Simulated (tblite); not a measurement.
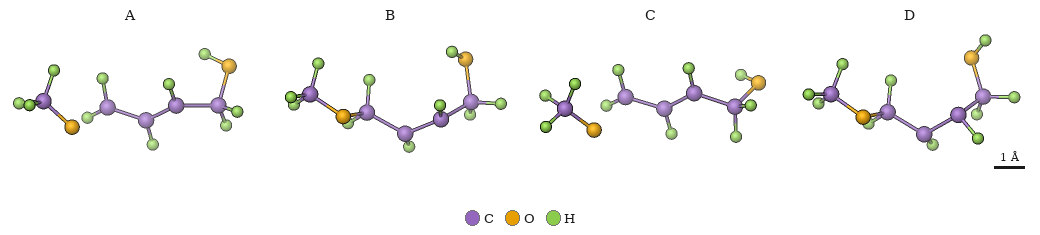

4 geometries from one relaxation of C5H10O2 (charge −1, multiplicity 2), in shuffled order. A ball-and-stick model, seen at a tilt.

Method: GFN2-xTB geometry optimisation, gas phase in tblite. 

Order the frames from highest to lowest energy.

Answer. D, B, A, C. They are steps 0, 21, 54, 141, at +53.1 kcal/mol, +19.3 kcal/mol, +4.84 kcal/mol relative to the last. The atom that moves furthest after the best rigid fit is an H atom (2.63 Å). Largest moves by element: H 2.63 Å, O 1.83 Å, C 1.11 Å. Some distances before and after: C–O 1.417 → 2.024 Å, C–C 2.211 → 2.778 Å, C–C 1.495 → 1.384 Å, C–C 1.468 → 1.388 Å. Bonds break, among them: C–O (1.42 → 2.02 Å). Among the angles between lasting bonds that change: C–C–C 107.7° → 122.6°, C–C–H 103.0° → 117.2°, H–C–H 103.0° → 115.8°. Groups turn about C–O by about 120°. Over 141 geometry steps the energy falls by 53.1 kcal/mol.

Time and hardware: the GFN2-xTB geometry optimisation behind this (17 atoms in its input) took 0.85 s on one thread of Arm Neoverse V1, with a peak memory of 0.18 GiB. The host was shared with other jobs.
